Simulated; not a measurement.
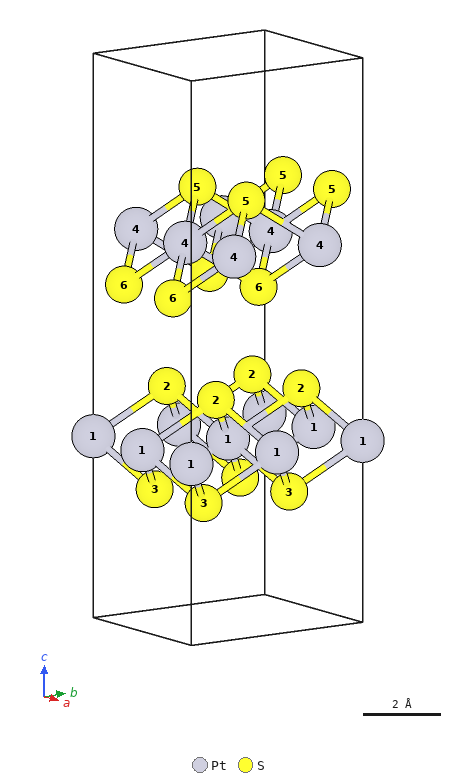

**Figure 1.** The structure as given in the input (ball-and-stick view of the 2 × 2 repeat of the cell, with the vacuum cut short, seen slightly off an axis; atoms are numbered from 1 in the order of the input). An atom can appear more than once, as a periodic image.

Single-point calculation, with input and output: PtS2

PtS2 (slab, 6 atoms in the cell), computed with DFT, PBE, dispersion d3bj, plane waves, PAW, PAW set soft_1.

The run did not end well. Figures and captions count atoms from 1; the log counts them from 0 in places.

Input
```yaml
crystal:
  lattice:
    - [3.5413053603, 0.0, 0.0]
    - [-1.7706526802, 3.0668604046, 0.0]
    - [0.0, 0.0, 22.4677553664]
  atoms:
    - { symbol: Pt, position: [0.0, 0.0, 0.2556982343], spin: 4.0 }
    - { symbol: S, position: [0.3333333333, 0.6666666666, 0.3105644414], spin: -0.5 }
    - { symbol: S, position: [0.6666666667, 0.3333333334, 0.2002870303], spin: 0.5 }
    - { symbol: Pt, position: [1.0, 1.5, 0.4903156516], spin: 2.0 }
    - { symbol: S, position: [0.6666666667, 0.8333333334, 0.5457218745], spin: 1.0 }
    - { symbol: S, position: [0.3333333333, 1.1666666666, 0.4354435267], spin: -2.0 }
basis:
  ecutwfc: "250 eV"
kpoints:
  mp_grid: { grid: [9, 9, 1] }
hamiltonian:
  xc: pbe
  pseudopotentials: { kind: paw, paw: { folder: soft_1 } }
  dispersion: d3bj
scf:
  occupations: { method: gaussian, width: 0.05 }
output:
  forces: true
  eigenvalues: true
efield:
  axis: 3
  dipole_correction: true
  ramp_width: 0.04
magnetization:
  spin_polarized: true
```

Launched with:
```bash
dft run input.yaml --threads 1 --pin off --max-ram 3072MiB --backend cpu --events-out ev --progress --plain --runs-dir out
```

The program's output
```
Warning: basis.ecutwfc = 250 eV is below the records' recommended 420 eV, and the density's cutoff is lower with it unless basis.ecutrho_ratio is high enough to keep the records' density cutoff: compare with a run at a higher cutoff
Warning: where an SCF of this run starts from atoms to list the orders of its open shells, Pt (site 0, from 0) starts with 1.00 μB on its 5d shell and 1.00 μB on its 6s shell, in the place of the 4.00 μB that the deck gives it: its open shells can hold no more by Hund's first rule. To start from spheres of the given moment, type scf.initial_density.shell_occupations: []
Engine: dft, aarch64-unknown-linux-gnu
Pseudopotentials: kind: paw
Pseudopotential: Pt, paw, valence charge 18, recommended cutoff 420 eV (normal), [file]
Pseudopotential: S, paw, valence charge 6, recommended cutoff 420 eV (normal), [file]
Functional definition: PBE
  parameter kappa = 0.804
  parameter beta = 0.06672455060314922
  exchange = pbe_x(kappa = kappa, mu = beta*pi^2/3)
  correlation = pbe_c(beta = beta)
Crystal: 6 atoms, lattice volume = 244.015 Å³
Basis set: ecut = 250 eV, 2187 PW (Γ), exchange–correlation on 40×40×240 points (8 copies of the dense FFT grid, shifted against one another)
Bands: 42, of which v1, the nominal top of the filled ones, is band 30 counted from 1 (29 counted from 0)
Symmetry: 2 space group operations
k-points: 25 of 81 (time reversal used)
Non-local potential: Pt, projectors of the file, l = 0: 3, l = 1: 2, l = 2: 2, l = 3: 1
Non-local potential: S, projectors of the file, l = 0: 2, l = 1: 2, l = 2: 1
PAW form: soft (Blöchl's): semilocal exchange-correlation on the pseudo side does not see the compensation charge
PAW one-centre angular grid: Pt, 590 points (default); XC on 64 Gauss nodes
PAW one-centre angular grid: S, 110 points (default); XC on 64 Gauss nodes
Initial density: superposition of atomic densities (neutral atoms: chi_scale 0, normalization atom)
Starting moments: Σ|m| = 10 μB on 6 of 6 sites
Initial wavefunctions: pseudopotential atomic-orbital guess
Functional: x = pbe(κ = 0.804, μ = 0.2195149727645171), c = pbe(β = 0.06672455060314922)
SCF iter   1: F=—  HF=-28658.575513 eV  |F-HF|=—  |Δ(HF+E_count)|=         —  Δρ=4.72e-2 (↑4.72e-2 ↓2.84e-2)  dr2=7.16e0  dr2_m=1.76e0  M=0.000 μB ∫|m|=0.584 μB  β_m=0.30  ethr=3.10e-3  p=-0.000 e·Å  D=-3.26e-6 V/Å  ΔV_dip=0.00 eV  dr2_dipole=1.03e-5  V_vac-E_F(+/−)=4.14/4.14 eV  ⟨swp⟩=10.7  Hψ=12560  notcnv=0  defer=36
Mixer restart at iter 1: flushing history
efield: sawtooth ramp at fractional position 0.8530 (placed from the atoms, in the widest stretch of the axis that holds none; the zero of the levels goes with the place), width 0.0400; the density the first Hamiltonian is built on has a dipole p = -0.000 e·Å; the dipole correction subtracts the counter field D = -3.26e-6 V/Å, which shifts the + side's vacuum level by +0.00 eV against the − side's; the planar-averaged density in the ramp window peaks in size at 3.9e-6 e/Å³
preconditioner: auto → Resta (q_TF=auto, 2.159 Å⁻¹)  ε∞=3.3  [insulator: Δε(μ)=0.621 eV  Ē_g=10.370 eV  σ=0.050 eV  W_gap=1.00  n_scr=44 (ndim 8)  ℏωp=15.8 eV  f_vac=0.513  D(μ)=0.00/eV (n_scr^D=0)  ε∞_Penn≈3.3  vacuum switching on, ρ_ref=7.8e-3 e/Å³]
spin=Collinear: Resta preconditioning applied to the charge; magnetization (m = ρ↑ − ρ↓) channel mixes plain (no charge-response kernel on spin).
SCF iter   2: F=—  HF=-28657.772732 eV  |F-HF|=—  |Δ(HF+E_count)|=   8.03e-1  Δρ=2.89e-2 (↑2.89e-2 ↓2.05e-2)  dr2=1.52e0  dr2_m=8.98e-1  M=0.000 μB ∫|m|=0.450 μB  β_m=0.30  ethr=3.10e-3  p=0.001 e·Å  D=3.75e-4 V/Å  ΔV_dip=-0.01 eV  dr2_dipole=8.03e-6  V_vac-E_F(+/−)=4.75/4.76 eV  ⟨swp⟩=3.1  Hψ=3880  notcnv=0  defer=390  κ⁻¹=1.0e0(r=1)
SCF iter   3: F=—  HF=-28658.151065 eV  |F-HF|=—  |Δ(HF+E_count)|=   3.78e-1  Δρ=1.16e-2 (↑1.09e-2 ↓1.16e-2)  dr2=1.16e-1  dr2_m=2.05e-1  M=0.000 μB ∫|m|=0.248 μB  β_m=0.30  ethr=2.53e-3  p=-0.000 e·Å  D=-2.44e-4 V/Å  ΔV_dip=0.01 eV  dr2_dipole=2.84e-7  V_vac-E_F(+/−)=5.31/5.31 eV  ⟨swp⟩=2.6  Hψ=3420  notcnv=0  defer=400
density mixer auto → msr1: gapped (density of states about μ 0.25 of a free-electron gas's, 44 screened modes)
SCF iter   4: F=—  HF=-28658.439948 eV  |F-HF|=—  |Δ(HF+E_count)|=   2.89e-1  Δρ=1.23e-3 (↑1.23e-3 ↓8.22e-4)  dr2=4.78e-3  dr2_m=1.54e-3  M=0.000 μB ∫|m|=0.035 μB  β_m=0.45  ethr=1.94e-4  p=-0.000 e·Å  D=-9.76e-5 V/Å  ΔV_dip=0.00 eV  dr2_dipole=7.36e-9  V_vac-E_F(+/−)=5.41/5.41 eV  ⟨swp⟩=2.5  Hψ=3625  notcnv=0  defer=400
SCF iter   5: F=—  HF=-28658.440138 eV  |F-HF|=—  |Δ(HF+E_count)|=   1.91e-4  Δρ=6.68e-4 (↑6.68e-4 ↓4.84e-4)  dr2=1.55e-3  dr2_m=4.95e-4  M=0.000 μB ∫|m|=0.019 μB  β_m=0.72  ethr=7.96e-6  p=-0.000 e·Å  D=-8.34e-5 V/Å  ΔV_dip=0.00 eV  dr2_dipole=1.52e-7  V_vac-E_F(+/−)=5.39/5.39 eV  ⟨swp⟩=2.4  Hψ=3355  notcnv=0  defer=400
SCF iter   6: F=—  HF=-28658.440963 eV  |F-HF|=—  |Δ(HF+E_count)|=   8.24e-4  Δρ=8.65e-5 (↑7.57e-5 ↓8.65e-5)  dr2=5.45e-5  dr2_m=5.53e-6  M=0.000 μB ∫|m|=0.003 μB  β_m=0.82  ethr=2.59e-6  p=0.000 e·Å  D=1.51e-4 V/Å  ΔV_dip=-0.00 eV  dr2_dipole=1.09e-6  V_vac-E_F(+/−)=5.34/5.34 eV  ⟨swp⟩=2.0  Hψ=3200  notcnv=0  defer=400
SCF iter   7: F=—  HF=-28658.441020 eV  |F-HF|=—  |Δ(HF+E_count)|=   5.68e-5  Δρ=2.51e-5 (↑1.94e-5 ↓2.51e-5)  dr2=1.53e-5  dr2_m=1.67e-7  M=0.000 μB ∫|m|=0.000 μB  β_m=0.78  ethr=9.08e-8  p=-0.000 e·Å  D=-2.21e-4 V/Å  ΔV_dip=0.00 eV  dr2_dipole=2.56e-6  V_vac-E_F(+/−)=5.34/5.33 eV  ⟨swp⟩=2.0  Hψ=3217  notcnv=0  defer=400
SCF iter   8: F=—  HF=-28658.441026 eV  |F-HF|=—  |Δ(HF+E_count)|=   6.69e-6  Δρ=1.14e-5 (↑1.14e-5 ↓8.57e-6)  dr2=1.70e-6  dr2_m=9.58e-8  M=0.000 μB ∫|m|=0.000 μB  β_m=0.80  ethr=2.55e-8  p=0.000 e·Å  D=1.09e-4 V/Å  ΔV_dip=-0.00 eV  dr2_dipole=6.14e-7  V_vac-E_F(+/−)=5.33/5.33 eV  ⟨swp⟩=2.2  Hψ=2780  notcnv=0  defer=400
SCF iter   9: F=—  HF=-28658.441027 eV  |F-HF|=—  |Δ(HF+E_count)|=   7.86e-7  Δρ=3.93e-6 (↑3.93e-6 ↓3.13e-6)  dr2=3.62e-7  dr2_m=9.39e-9  M=0.000 μB ∫|m|=0.000 μB  β_m=0.76  ethr=2.83e-9  p=-0.000 e·Å  D=-4.43e-5 V/Å  ΔV_dip=0.00 eV  dr2_dipole=7.77e-8  V_vac-E_F(+/−)=5.33/5.33 eV  ⟨swp⟩=2.0  Hψ=3000  notcnv=0  defer=400
SCF iter  10: F=—  HF=-28658.441027 eV  |F-HF|=—  |Δ(HF+E_count)|=   8.08e-8  Δρ=1.16e-6 (↑1.16e-6 ↓1.06e-6)  dr2=1.27e-8  dr2_m=8.61e-10  M=0.000 μB ∫|m|=0.000 μB  β_m=0.84  ethr=6.04e-10  p=-0.000 e·Å  D=-2.57e-6 V/Å  ΔV_dip=0.00 eV  dr2_dipole=4.68e-11  V_vac-E_F(+/−)=5.33/5.33 eV  ⟨swp⟩=2.1  Hψ=2964  notcnv=0  defer=400
iter 11 did not close the SCF: its close was put off for a magnetic moment that had not settled (scf_convergence_deferred on its scf_iter line)
SCF iter  11: F=-28658.441027 eV  HF=-28658.441027 eV  |F-HF|=1.11e-9  |Δ(HF+E_count)|=   3.93e-8  Δρ=4.69e-7 (↑4.41e-7 ↓4.69e-7)  dr2=2.81e-9  dr2_m=6.92e-11  M=0.000 μB ∫|m|=0.000 μB  β_m=0.87  ethr=2.12e-11  p=-0.000 e·Å  D=-2.78e-6 V/Å  ΔV_dip=0.00 eV  dr2_dipole=1.39e-10  V_vac-E_F(+/−)=5.33/5.33 eV  ⟨swp⟩=14.6  Hψ=13133  notcnv=0
SCF iter  12: F=-28658.441027 eV  HF=-28658.441027 eV  |F-HF|=3.82e-10  |Δ(HF+E_count)|=   2.88e-9  Δρ=2.04e-7 (↑1.98e-7 ↓2.04e-7)  dr2=6.73e-10  dr2_m=2.71e-12  M=0.000 μB ∫|m|=0.000 μB  ethr=4.68e-12  p=-0.000 e·Å  D=-2.40e-6 V/Å  ΔV_dip=0.00 eV  dr2_dipole=1.96e-11  V_vac-E_F(+/−)=5.33/5.33 eV  ⟨swp⟩=1.9  Hψ=6217  notcnv=0
SCF 1 converged in 12 iterations: F = -28658.441027 eV  dr2 = 6.73e-10
  greatest PAW one-centre occupation: 1.000 electrons in one spin orbital (limit 2), on the Pt atom at site 0 (counted from 0), in its partial waves of l = 0
```

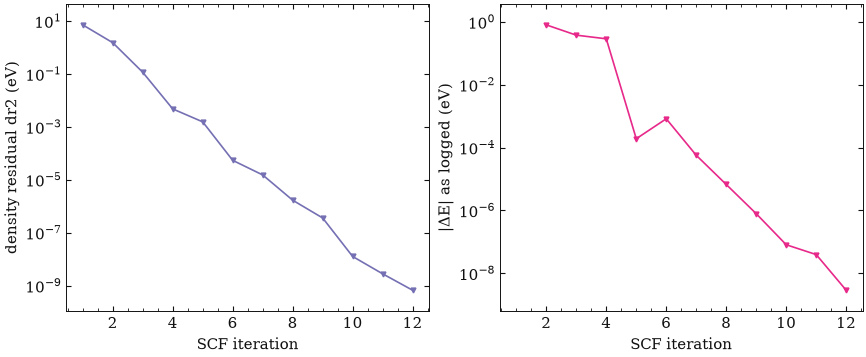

**Figure 2.** Convergence of the self-consistent field: density residual dr2 and size of the energy change against the SCF iteration. The run ended after 12 iterations.

```
Step cancelled. What follows is not a result of the run: it is the report of the last solve that finished, which converged after 12 SCF iterations.
Magnetization: 0.0000 μB (30.0000 up, 30.0000 down)
Absolute magnetization: 0.0000 μB (∫|ρ↑−ρ↓|, with the PAW one-centre terms)
Spin contamination: 0.0000 ħ² per cell (⟨S²⟩ above its minimum at these occupations)
Per-site moments (μB) at R_I (Å): [(1.1852844669199272e-7, 0.9848199798762808), (1.1035186429622944e-7, 0.9848199798762808), (4.2444991892147055e-8, 0.9874374652803943), (1.6937909575008282e-7, 0.9848482998487067), (-3.5802730054822937e-8, 0.9874134567108899), (1.8796921496269507e-7, 0.9848482998487067)]
Free energy (F): -28658.441027 eV
Harris-Foulkes:  -28658.441027 eV  (|F-HF|=3.82e-10)
Internal energy: -28658.441027 eV  (E = F + TS)
E sigma→0 (E₀):  -28658.441027 eV
Fermi energy:    2.094099 eV
Dipole field:    D = 0.000003 V/Å  (p = 0.000004 e·Å, saw-weighted, corrected)
Work function:   Φ+ = 5.3310 eV   Φ− = 5.3312 eV
Levels:          The Fermi level and band energies are counted from a zero that moves with the ramp; work functions are not
--- Per-component energies (eV) ---
  E_band       = -1181.452564
  E_kinetic    = 1625.079319
  E_local      = -42602.530828  (includes V_loc(G=0)·N_el)
  E_nonlocal   = 524.704395
  E_hartree    = 20405.603964
  E_xc         = -821.985990
  E_vxc        = -875.917034  (∫ρ·V_xc dr)
  E_paw        = -21392.882078  (= ΣΔE_a)
  E_vpaw       = -664.017562  (= ΣTr[D̂ρ^β])
  E_aug_tail   = 0.020513  (compensation charges beyond the density's cutoff)
  E_efield     = 0.000000  (sawtooth field / dipole correction)
  E_vefield    = -0.000000  (∫n·V_field dr)
  E_ewald      = 13605.571491
  E_disp       = -2.021813  (pairwise vdW)
  E_smearing   = -0.000000  (= −TS)
  E_closure    = -0.000000  (closes the sum)
  Σ components = -28658.441027   (vs F -28658.441027, Δ=0.00e0)
--- Forces (eV/Å), atoms counted from 1 ---
  atom   1  Pt     0.04276551     0.02469068     0.00131461
  atom   2  S     -0.01806330    -0.01042885     0.05322381
  atom   3  S     -0.02470649    -0.01426430    -0.05913090
  atom   4  Pt     0.04277751     0.02469761    -0.00345290
  atom   5  S     -0.02471057    -0.01426665     0.06006920
  atom   6  S     -0.01806226    -0.01042825    -0.05202018
  max |Σ_I F_I| component: 3.65e-6 eV/Å
--- Band table (eV; the first three rows and the last of 50) ---
  k-point 0 ↑: bands = ["-98.1668", "-98.1666", "-52.1231", "-52.1179", "-52.1167", "-52.1161", "-52.0346", "-52.0285", "-13.1287", "-12.9777", "-10.9609", "-10.6567", "-4.6083", "-4.5713", "-4.5690", "-4.5590", "-4.5543", "-3.9922", "-1.8826", "-1.8806", "-1.8785", "-1.8761", "-0.3711", "0.1933", "0.2258", "0.6487", "0.7260", "0.7954", "0.8632", "1.2137", "4.1094", "4.2107", "4.3133", "4.4161", "6.5604", "6.6822", "7.1564", "7.2252", "7.4372", "8.3757", "8.4384", "9.7088"]
  k-point 1 ↑: bands = ["-98.1681", "-98.1680", "-52.1266", "-52.1265", "-52.1252", "-52.1211", "-52.0345", "-52.0297", "-12.9747", "-12.8244", "-10.9821", "-10.7044", "-4.6695", "-4.5453", "-4.4797", "-4.4759", "-4.3773", "-3.8496", "-2.1449", "-2.1291", "-2.0142", "-2.0135", "-0.4441", "-0.4131", "0.0749", "0.7209", "0.8136", "0.8466", "0.9448", "1.5654", "3.5042", "3.6592", "4.0708", "4.0812", "6.8632", "7.0017", "7.7748", "7.7981", "7.8617", "8.5533", "8.6059", "9.3880"]
  k-point 2 ↑: bands = ["-98.1680", "-98.1676", "-52.1324", "-52.1310", "-52.1282", "-52.1253", "-52.0302", "-52.0287", "-12.5394", "-12.3928", "-11.0252", "-10.8256", "-4.6618", "-4.4144", "-4.2494", "-4.2481", "-3.9413", "-3.5688", "-2.8895", "-2.8816", "-2.1735", "-2.1732", "-0.9902", "-0.9410", "0.4061", "0.6247", "0.7279", "0.7639", "0.8619", "1.2893", "2.7502", "3.1594", "3.8352", "3.8360", "7.4628", "7.4942", "7.7555", "7.7731", "8.5631", "9.0495", "9.1510", "9.8068"]
  k-point 24 ↓: bands = ["-98.1674", "-98.1656", "-52.1379", "-52.1330", "-52.1298", "-52.1264", "-52.0322", "-52.0278", "-11.4607", "-11.2819", "-11.0689", "-10.9480", "-5.3381", "-5.1959", "-4.0901", "-4.0573", "-3.4026", "-2.9921", "-2.8200", "-2.4869", "-1.9679", "-1.8852", "-1.2763", "-1.1662", "-1.1616", "-1.1191", "-0.5438", "-0.1422", "-0.0086", "0.2860", "3.4917", "3.5546", "3.8275", "3.9998", "6.5776", "7.2872", "8.2506", "8.6949", "9.7267", "9.8040", "10.3129", "10.4252"]
End of that report.
Error: SIGTERM received: cancelled by the caller after 18 completed passes of a stability check
```

What the run reported

| quantity | value |
| --- | --- |
| outcome | stopped at the time limit |
| hardware | 1 thread of Arm Neoverse V1, 24 GiB of memory available, shared host |
| wall time | 1.8 min |
| peak memory | 0.5 GiB |

Diagnosis

Settings chosen away from the usual ones: basis.ecutwfc set to 250 eV (from 420); magnetization set to {"spin_polarized": true}. The run was cut off by its time limit, so the output is incomplete. Warnings of the run: the cutoff is below the recommended one.
